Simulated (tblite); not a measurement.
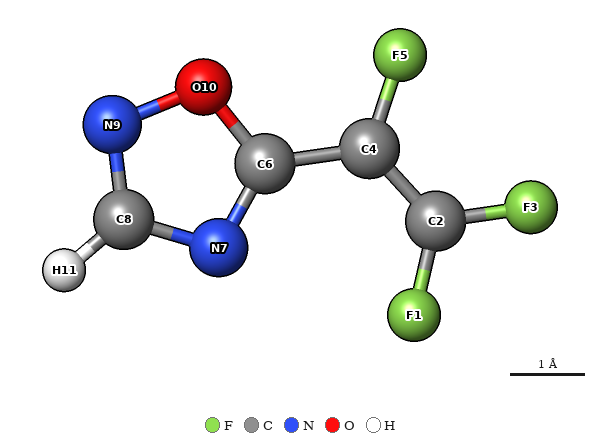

*The structure (ball-and-stick view, seen on its broad side; atoms are numbered from 1 in the order of the input).*

Bond lengths as drawn: C–C 1.34 to 1.44 Å, C–F 1.31 to 1.34 Å, C–H 1.07 Å, C–N 1.30 to 1.35 Å, C–O 1.34 Å and N–O 1.35 Å.

# Run report: C$_{4}$HF$_{3}$N$_{2}$O, frequency calculation

- system: C$_{4}$HF$_{3}$N$_{2}$O, SMILES FC(F)=C(F)c1ncno1
- method: GFN2-xTB harmonic vibrations, gas phase (tblite 0.8.0)

What the program printed:
```
mode    cm-1     km/mol
  1      50.7      0.02
  2     103.8      0.81
  3     110.7      0.33
  4     211.3      3.12
  5     226.4      2.70
  6     348.4      1.87
  7     386.9      0.81
  8     428.0     28.56
  9     497.7      3.80
 10     503.6      3.75
 11     640.1      2.59
 12     651.4     11.73
 13     712.6     18.04
 14     874.3      1.15
 15     934.6     85.34
 16     960.7     16.25
 17    1017.4      4.69
 18    1046.7    170.91
 19    1103.5     39.48
 20    1159.8     95.11
 21    1248.9    225.23
 22    1263.1     64.24
 23    1314.8    110.76
 24    1448.7     27.69
 25    1552.9     27.98
 26    1717.7    291.69
 27    3207.8      0.01
```

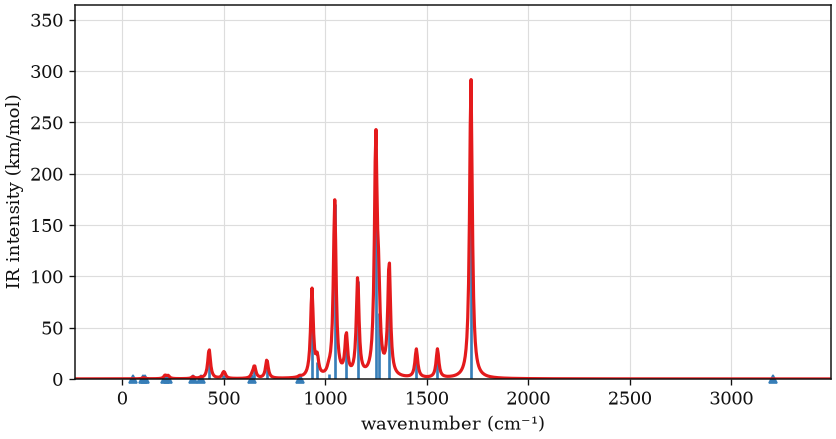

*Harmonic infrared spectrum, unscaled: sticks (degenerate modes added up, dark ones marked on the axis) with a Lorentzian envelope of 16 cm⁻¹ full width, scaled to the tallest stick.*

27 modes from 51 to 3208 cm⁻¹, none imaginary. The strongest line is at 1718 cm⁻¹ (292 km/mol).

This output came from the following input.

The input:
```
{"job": {"kind": "ir", "xc": "GFN2-xTB", "basis": "xTB"}, "charge": 0, "multiplicity": 1}
F     -1.839358     1.655423    -0.018732
C     -2.065807     0.375046    -0.188812
F     -3.348299     0.135471    -0.356999
C     -1.114154    -0.568292    -0.190403
F     -1.463350    -1.848335    -0.373503
C      0.292646    -0.306520    -0.005361
N      0.859709     0.852438     0.192093
C      2.168400     0.523792     0.298144
N      2.392660    -0.751017     0.174919
O      1.181393    -1.308658    -0.024126
H      2.941584     1.243323     0.466817
```

The first line tells a small driver script what to run in tblite; the rest is the geometry in Å.

Launch command:
```bash
OMP_NUM_THREADS=1 python <driver script> task.json out
```

Summary:

| quantity | value |
| --- | --- |
| outcome | converged |
| total energy | −900.8649 eV |
| zero-point energy | 33.9130 kcal/mol |
| hardware | 1 CPU thread, shared host |
| peak memory | 0.18 GiB |

Cost: the GFN2-xTB harmonic vibrations run behind this (11 atoms in its input) needed 0.31 s on one thread of Arm Neoverse V1. The machine was shared, so the time is rough.
